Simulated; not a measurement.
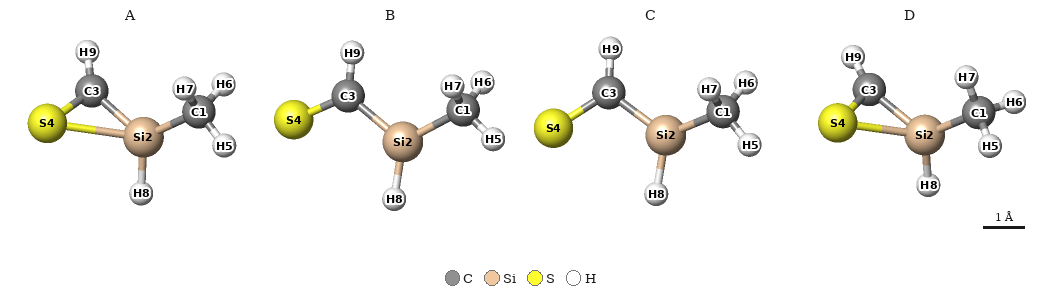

4 geometries from one relaxation of C₂H₅SSi (charge +1), in shuffled order. The picture is a ball-and-stick view, seen at a tilt.

The run was meant to prepare an end point of a later path (torsion) calculation, from a guessed geometry; whether the relaxed structure still is that end point isn't judged here.

All numbers below come from an electronic-structure code, RKS PBE/cc-pVDZ. (no spin polarisation; force threshold 0.015 eV/Å; at most 40 steps)

Order the frames from highest to lowest energy.

B, C, A, D. They are steps 0, 7, 11, 19, at +0.973 eV, +0.731 eV, +0.221 eV relative to the last. The energy falls by 0.973 eV in 19 geometry steps. The largest force component goes from 1.7 to 0.014 eV/Å. The atom that moves furthest after the best rigid fit is S4 (1.79 Å). Largest moves by element: S 1.79 Å, H 1.04 Å, Si 0.32 Å, C 0.25 Å. Near-neighbour distances that change, for instance: Si2–S4 3.058 → 2.296 Å, Si2–H8 1.455 → 1.494 Å, C3–S4 1.631 → 1.660 Å, Si2–C3 1.881 → 1.864 Å. Bond angles that change, for instance: Si2–C3–S4 120.9° → 81.1°, Si2–C3–H9 120.6° → 151.7°, S4–C3–H9 118.5° → 127.1°. Among other motions, torsion angles change about Si2–C3 by about 85°, C1–Si2 by about 45°. Cost: 66 s on 1 thread of Intel(R) Xeon(R) Processor @ 2.70GHz, with other jobs on the host, peak memory 0.14 GiB.
